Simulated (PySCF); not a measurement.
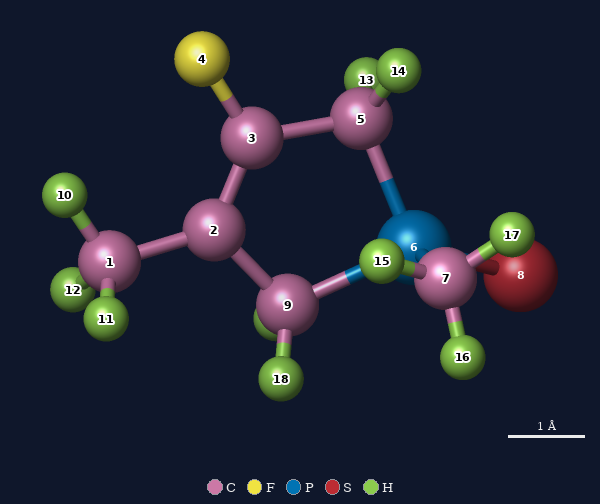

The starting structure (ball-and-stick view, seen on its broad side; atoms are numbered from 1 in the order of the input). Bond lengths as drawn: C–C 1.32 to 1.51 Å, C–F 1.33 Å, C–H 1.07 to 1.12 Å, C–P 1.84 to 1.85 Å and P–S 1.95 Å.

## Run report: C6H10FPS, geometry relaxation

System: C6H10FPS.
Method: PBE0-D3(BJ)/def2-SVP geometry optimisation, gas phase (PySCF 2.14.0).

It belongs to a series of runs on one base structure; here: H replaced by F.

## The program's output
```
step   0  E = -1072.96769975  max force = 0.033861
step   1  E = -1072.97115823  max force = 0.005321
step   2  E = -1072.97149283  max force = 0.002214
step   3  E = -1072.97161420  max force = 0.002694
step   4  E = -1072.97169030  max force = 0.001243
step   5  E = -1072.97172956  max force = 0.000681
step   6  E = -1072.97174902  max force = 0.000868
step   7  E = -1072.97176256  max force = 0.000965
step   8  E = -1072.97176808  max force = 0.000401
optimisation converged
```

## Trajectory as extended XYZ (Å, eV, eV/Å), 9 frames, from step=0 to step=8
```
19
Properties=species:S:1:pos:R:3:forces:R:3 step=0 energy=-29196.93827
C    -2.4776   -0.6853    0.0315   -0.8086   1.7412   0.2329
C    -1.1642   -0.0396   -0.1764   -0.2222  -0.7560   0.0238
C    -0.7864    1.1370    0.2972    1.1402   0.9311   0.3287
F    -1.5278    1.9267    1.0614   -0.4071   0.0469   0.0743
C     0.6029    1.6452    0.0006   -0.5775   0.1435   0.1765
P     1.4661    0.1215   -0.5742    0.2819  -0.1813   0.0384
C     2.0163   -0.6987    0.9829   -0.7396   1.0176  -0.2241
S     2.8424    0.2898   -1.9448   -0.1855  -0.0637   0.1811
C    -0.1222   -0.7333   -0.9819    0.1836   0.1837  -0.7423
H    -3.1408   -0.0099    0.6256    0.2922  -0.4044  -0.2722
H    -2.4041   -1.6173    0.5515    0.1541  -1.0478   0.4609
H    -2.9667   -0.8474   -0.9285   -0.2244  -0.2347  -0.3554
H     0.5695    2.4080   -0.7999    0.2283  -0.1356   0.0349
H     1.0659    2.1011    0.8940    0.0182  -0.0731  -0.1345
H     1.1898   -0.7587    1.7048   -0.0295   0.0605   0.0363
H     2.3551   -1.6849    0.7426    0.3920  -0.9437  -0.2866
H     2.8435   -0.1183    1.3918    0.2337   0.1279   0.1322
H    -0.0814   -1.8049   -0.7865    0.1279  -0.4069   0.1354
H    -0.3109   -0.6239   -2.0708    0.1424  -0.0052   0.1597
19
Properties=species:S:1:pos:R:3:forces:R:3 step=1 energy=-29197.03237
C    -2.4826   -0.5469   -0.1539   -0.0004  -0.2736   0.0735
C    -1.1151    0.0161   -0.3118    0.1133   0.1594  -0.0557
C    -0.7144    1.1999    0.1817   -0.1716  -0.1688  -0.0363
F    -1.5358    1.9984    0.8628    0.0376   0.1081   0.0499
C     0.6976    1.6382    0.0083    0.0791  -0.0449   0.0888
P     1.5273    0.0365   -0.4190    0.0387   0.0278  -0.0048
C     1.7416   -0.7649    1.1982    0.2045  -0.2625  -0.0296
S     3.1239    0.0356   -1.5265   -0.0998   0.0582   0.0062
C    -0.0318   -0.7148   -1.0595   -0.0142  -0.1620   0.1223
H    -3.1273    0.1285    0.4196   -0.0371   0.0461   0.0375
H    -2.4391   -1.5221    0.3748   -0.0377   0.1884  -0.1244
H    -2.9561   -0.7330   -1.1315    0.0035  -0.0134  -0.0167
H     0.8466    2.3448   -0.8207   -0.0139   0.0832  -0.0880
H     1.1136    2.0905    0.9230    0.0132  -0.0222  -0.0330
H     0.8178   -0.7625    1.7938   -0.0144   0.0160  -0.0182
H     2.0726   -1.8015    1.0021   -0.0714   0.1872   0.0942
H     2.5489   -0.2434    1.7322   -0.0207  -0.0150   0.0168
H    -0.0360   -1.8039   -0.8761    0.0000   0.0659  -0.0268
H    -0.0737   -0.5641   -2.1499   -0.0088   0.0221  -0.0556
19
Properties=species:S:1:pos:R:3:forces:R:3 step=2 energy=-29197.04148
C    -2.4997   -0.5423   -0.1729   -0.0168  -0.0338   0.0144
C    -1.1247    0.0159   -0.3038   -0.0553   0.0902   0.0634
C    -0.7231    1.1955    0.1981    0.1139  -0.0030  -0.0097
F    -1.5179    2.0189    0.8831   -0.0758  -0.0982  -0.0499
C     0.6925    1.6282    0.0153    0.0639  -0.0308   0.0105
P     1.5251    0.0307   -0.4156    0.0100   0.0237   0.0330
C     1.7768   -0.7693    1.2021    0.0587  -0.0435  -0.0458
S     3.0977    0.0523   -1.5531   -0.0302   0.0311  -0.0266
C    -0.0396   -0.7242   -1.0411   -0.0038  -0.0203   0.0220
H    -3.1527    0.1359    0.3923   -0.0002   0.0029  -0.0036
H    -2.4767   -1.5165    0.3458   -0.0062   0.0261  -0.0161
H    -2.9539   -0.7204   -1.1616    0.0056   0.0104  -0.0067
H     0.8299    2.3365   -0.8191   -0.0024  -0.0076   0.0027
H     1.1201    2.0819    0.9228   -0.0046   0.0049  -0.0005
H     0.8592   -0.7678    1.8073   -0.0159   0.0131  -0.0027
H     2.1095   -1.8010    1.0159   -0.0182   0.0137   0.0120
H     2.5848   -0.2403    1.7266   -0.0123   0.0143   0.0023
H    -0.0461   -1.8118   -0.8615   -0.0235   0.0121   0.0092
H    -0.0831   -0.5708   -2.1330    0.0131  -0.0053  -0.0078
19
Properties=species:S:1:pos:R:3:forces:R:3 step=3 energy=-29197.04478
C    -2.5163   -0.5327   -0.1877   -0.0042   0.1385  -0.0252
C    -1.1328    0.0139   -0.2933    0.0623  -0.1122  -0.0131
C    -0.7221    1.1865    0.2119   -0.0520   0.0362   0.0516
F    -1.5348    2.0002    0.8871    0.0190   0.0568  -0.0010
C     0.6942    1.6214    0.0289   -0.0498   0.0064  -0.0105
P     1.5253    0.0287   -0.4142   -0.0208  -0.0406   0.0304
C     1.8119   -0.7710    1.1993   -0.0338   0.0913  -0.0242
S     3.0716    0.0720   -1.5845    0.0090   0.0130  -0.0394
C    -0.0463   -0.7340   -1.0210    0.0060   0.0521  -0.0681
H    -3.1732    0.1512    0.3680    0.0232  -0.0223  -0.0230
H    -2.5164   -1.5070    0.3230    0.0138  -0.0790   0.0482
H    -2.9520   -0.6998   -1.1869    0.0073   0.0172   0.0006
H     0.8220    2.3316   -0.8076    0.0085  -0.0427   0.0454
H     1.1281    2.0757    0.9325   -0.0112   0.0052   0.0189
H     0.9004   -0.7691    1.8146   -0.0050   0.0049   0.0024
H     2.1449   -1.7997    1.0185    0.0181  -0.0871  -0.0346
H     2.6212   -0.2340    1.7132   -0.0026   0.0186  -0.0021
H    -0.0568   -1.8202   -0.8405   -0.0068  -0.0248   0.0298
H    -0.0909   -0.5820   -2.1141    0.0191  -0.0316   0.0137
19
Properties=species:S:1:pos:R:3:forces:R:3 step=4 energy=-29197.04685
C    -2.5200   -0.5248   -0.1899   -0.0035   0.0442  -0.0474
C    -1.1319    0.0085   -0.2886   -0.0135  -0.0600   0.0188
C    -0.7263    1.1812    0.2203    0.0269   0.0406   0.0082
F    -1.5414    2.0004    0.8863    0.0150   0.0136  -0.0046
C     0.6896    1.6159    0.0400   -0.0318   0.0121  -0.0036
P     1.5239    0.0285   -0.4163   -0.0091  -0.0192   0.0199
C     1.8252   -0.7724    1.1913   -0.0176   0.0444   0.0005
S     3.0576    0.0878   -1.6029    0.0061   0.0066  -0.0255
C    -0.0463   -0.7420   -1.0146   -0.0095   0.0639  -0.0444
H    -3.1727    0.1649    0.3621    0.0103  -0.0094  -0.0055
H    -2.5318   -1.5008    0.3197    0.0017  -0.0489   0.0260
H    -2.9504   -0.6843   -1.1925   -0.0054   0.0019   0.0036
H     0.8156    2.3270   -0.7942    0.0121  -0.0022   0.0213
H     1.1230    2.0691    0.9445   -0.0022  -0.0065   0.0129
H     0.9162   -0.7738    1.8108    0.0050  -0.0015  -0.0016
H     2.1610   -1.8009    1.0070    0.0129  -0.0439  -0.0172
H     2.6334   -0.2298    1.7012    0.0013   0.0011   0.0000
H    -0.0563   -1.8277   -0.8286    0.0017  -0.0105   0.0305
H    -0.0904   -0.5956   -2.1082   -0.0004  -0.0265   0.0080
19
Properties=species:S:1:pos:R:3:forces:R:3 step=5 energy=-29197.04792
C    -2.5269   -0.5204   -0.1955    0.0074  -0.0115  -0.0138
C    -1.1365    0.0084   -0.2777   -0.0062   0.0081   0.0163
C    -0.7292    1.1811    0.2329    0.0023  -0.0086  -0.0221
F    -1.5430    2.0094    0.8891   -0.0052  -0.0176   0.0017
C     0.6873    1.6121    0.0567   -0.0033   0.0026  -0.0067
P     1.5202    0.0304   -0.4205    0.0013   0.0038  -0.0062
C     1.8460   -0.7763    1.1771    0.0114  -0.0213   0.0142
S     3.0323    0.1072   -1.6347   -0.0015  -0.0034  -0.0016
C    -0.0526   -0.7451   -1.0019    0.0013   0.0232  -0.0151
H    -3.1817    0.1695    0.3517   -0.0174   0.0078   0.0183
H    -2.5479   -1.5005    0.3106    0.0003   0.0160  -0.0095
H    -2.9472   -0.6723   -1.2036   -0.0036  -0.0056   0.0043
H     0.8139    2.3283   -0.7716    0.0099   0.0350  -0.0021
H     1.1228    2.0587    0.9639   -0.0040  -0.0176   0.0078
H     0.9437   -0.7816    1.8067    0.0075  -0.0077  -0.0029
H     2.1820   -1.8053    0.9839   -0.0001   0.0226   0.0043
H     2.6571   -0.2311    1.6799    0.0061  -0.0151  -0.0002
H    -0.0616   -1.8293   -0.8030    0.0098   0.0061   0.0178
H    -0.1008   -0.6118   -2.0965   -0.0163  -0.0168  -0.0044
19
Properties=species:S:1:pos:R:3:forces:R:3 step=6 energy=-29197.04845
C    -2.5361   -0.5113   -0.1989    0.0024  -0.0446   0.0062
C    -1.1416    0.0080   -0.2696   -0.0176   0.0433   0.0087
C    -0.7340    1.1796    0.2433    0.0137  -0.0284  -0.0232
F    -1.5499    2.0100    0.8943   -0.0040  -0.0162   0.0024
C     0.6834    1.6091    0.0733    0.0103   0.0060  -0.0195
P     1.5166    0.0337   -0.4269    0.0005   0.0221  -0.0148
C     1.8719   -0.7823    1.1598    0.0132  -0.0315   0.0110
S     3.0062    0.1287   -1.6680   -0.0036  -0.0099   0.0134
C    -0.0588   -0.7494   -0.9907   -0.0032  -0.0033   0.0066
H    -3.1909    0.1808    0.3459   -0.0081   0.0048   0.0148
H    -2.5669   -1.4936    0.3039   -0.0040   0.0341  -0.0207
H    -2.9497   -0.6568   -1.2107   -0.0041  -0.0078   0.0024
H     0.8111    2.3366   -0.7451    0.0067   0.0324   0.0014
H     1.1196    2.0434    0.9862   -0.0027  -0.0195   0.0090
H     0.9786   -0.7956    1.8019    0.0041  -0.0091  -0.0005
H     2.2093   -1.8091    0.9553   -0.0039   0.0387   0.0060
H     2.6871   -0.2367    1.6555    0.0076  -0.0146  -0.0044
H    -0.0635   -1.8309   -0.7755    0.0085   0.0113   0.0066
H    -0.1144   -0.6328   -2.0866   -0.0157  -0.0078  -0.0054
19
Properties=species:S:1:pos:R:3:forces:R:3 step=7 energy=-29197.04882
C    -2.5475   -0.5003   -0.1987   -0.0025  -0.0404   0.0252
C    -1.1497    0.0114   -0.2604   -0.0062   0.0496  -0.0106
C    -0.7381    1.1804    0.2550    0.0031  -0.0330  -0.0075
F    -1.5536    2.0115    0.9056   -0.0063  -0.0038   0.0029
C     0.6811    1.6072    0.0934    0.0177   0.0024  -0.0276
P     1.5103    0.0393   -0.4387    0.0013   0.0248  -0.0183
C     1.9028   -0.7909    1.1323    0.0067  -0.0228   0.0065
S     2.9736    0.1510   -1.7096   -0.0032  -0.0088   0.0174
C    -0.0698   -0.7519   -0.9787   -0.0003  -0.0280   0.0246
H    -3.2016    0.1919    0.3472   -0.0019   0.0039   0.0065
H    -2.5861   -1.4847    0.2990   -0.0017   0.0289  -0.0170
H    -2.9575   -0.6396   -1.2128   -0.0009  -0.0018  -0.0002
H     0.8127    2.3549   -0.7064   -0.0027   0.0156   0.0058
H     1.1179    2.0177    1.0171   -0.0018  -0.0156   0.0068
H     1.0230   -0.8161    1.7925    0.0019  -0.0058   0.0004
H     2.2403   -1.8135    0.9092   -0.0030   0.0261   0.0038
H     2.7263   -0.2485    1.6177    0.0048  -0.0060  -0.0063
H    -0.0676   -1.8288   -0.7403    0.0009   0.0092  -0.0075
H    -0.1384   -0.6594   -2.0760   -0.0061   0.0054  -0.0049
19
Properties=species:S:1:pos:R:3:forces:R:3 step=8 energy=-29197.04897
C    -2.5522   -0.4945   -0.1936   -0.0027  -0.0160   0.0165
C    -1.1534    0.0147   -0.2579   -0.0006   0.0206  -0.0117
C    -0.7384    1.1813    0.2593    0.0007  -0.0143   0.0044
F    -1.5521    2.0113    0.9136   -0.0023   0.0042   0.0012
C     0.6817    1.6063    0.0998    0.0093   0.0012  -0.0171
P     1.5070    0.0413   -0.4464   -0.0004   0.0094  -0.0088
C     1.9141   -0.7957    1.1180   -0.0003  -0.0053   0.0009
S     2.9621    0.1561   -1.7260   -0.0021  -0.0031   0.0076
C    -0.0761   -0.7517   -0.9766   -0.0002  -0.0195   0.0182
H    -3.2037    0.1976    0.3561    0.0024   0.0012  -0.0003
H    -2.5914   -1.4793    0.3014    0.0005   0.0081  -0.0047
H    -2.9654   -0.6311   -1.2069   -0.0006   0.0021  -0.0001
H     0.8149    2.3656   -0.6889   -0.0039   0.0026   0.0055
H     1.1194    2.0021    1.0296    0.0008  -0.0065   0.0038
H     1.0410   -0.8265    1.7867    0.0005  -0.0017   0.0006
H     2.2511   -1.8158    0.8859   -0.0002   0.0050  -0.0008
H     2.7423   -0.2558    1.5978    0.0015   0.0005  -0.0041
H    -0.0716   -1.8268   -0.7303   -0.0034   0.0029  -0.0091
H    -0.1513   -0.6676   -2.0742    0.0010   0.0086  -0.0020
```

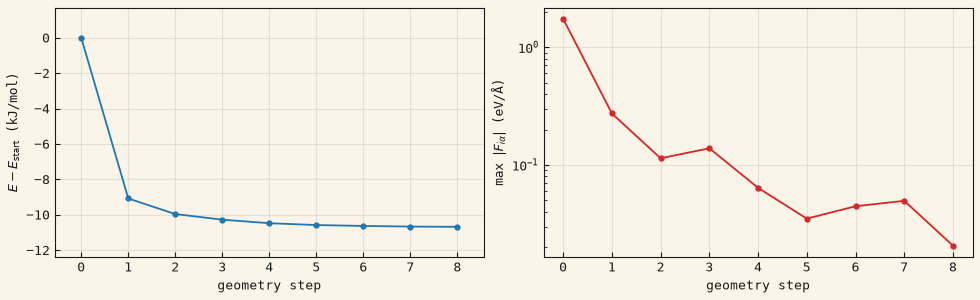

Progress of the relaxation, step by step (steps are counted from 0).

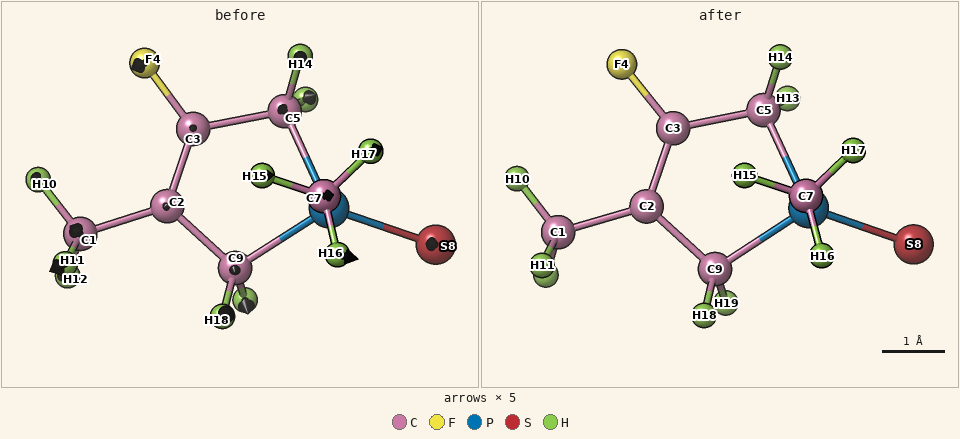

Before (left) and after (right) the relaxation, at one scale (ball-and-stick view, seen at a tilt). The black arrows give the displacements, magnified 5 times. The largest move after the best rigid fit is that of H18, 0.094 Å. By element the largest moves are H 0.094 Å, C 0.068 Å, F 0.066 Å, S 0.053 Å, P 0.007 Å. Distances before and after: C1–H11 1.070 → 1.103 Å, P6–C7 1.844 → 1.820 Å, C1–H10 1.117 → 1.098 Å, C2–C3 1.323 → 1.342 Å. Among the angles that change: C3–C5–H13 110.3° → 112.8°, P6–C5–H13 111.0° → 108.5°, H11–C1–H12 109.2° → 106.8°. The energy falls by 10.7 kJ/mol in 8 geometry steps. Largest force component: 1.7 eV/Å at the start, 0.021 eV/Å at the end. (Atoms are counted from 1 in the order of the input.)

The run was set up as follows.

## The input
```
{"job": {"xc": "PBE0", "basis": "def2-SVP", "d3": "d3bj", "grid": 1, "shake": 0.01, "kind": "geom"}, "charge": 0, "multiplicity": 1}
C     -2.477640    -0.685250     0.031500
C     -1.164240    -0.039560    -0.176370
C     -0.786430     1.136970     0.297180
F     -1.527800     1.926740     1.061430
C      0.602890     1.645160     0.000570
P      1.466140     0.121460    -0.574160
C      2.016270    -0.698680     0.982880
S      2.842360     0.289760    -1.944840
C     -0.122180    -0.733340    -0.981910
H     -3.140760    -0.009920     0.625610
H     -2.404140    -1.617290     0.551540
H     -2.966690    -0.847440    -0.928530
H      0.569460     2.408050    -0.799930
H      1.065900     2.101110     0.894040
H      1.189810    -0.758740     1.704760
H      2.355130    -1.684880     0.742560
H      2.843490    -0.118350     1.391790
H     -0.081420    -1.804860    -0.786550
H     -0.310880    -0.623880    -2.070830
```

The first line tells a small driver script what to run in PySCF; the rest is the geometry in Å.

Launched with:
```bash
OMP_NUM_THREADS=1 python <driver script> task.json out
```

## Key numbers

| quantity | value |
| --- | --- |
| outcome | converged |
| total energy | −1072.971768 hartree |
| dipole moment | 3.80 D |
| point group | C1 |
| hardware | 1 CPU thread, shared host |
| wall time | 2.9 min |
| peak memory | 0.8 GiB |

Hardware used: one thread of Arm Neoverse V2. The machine was shared with other jobs.
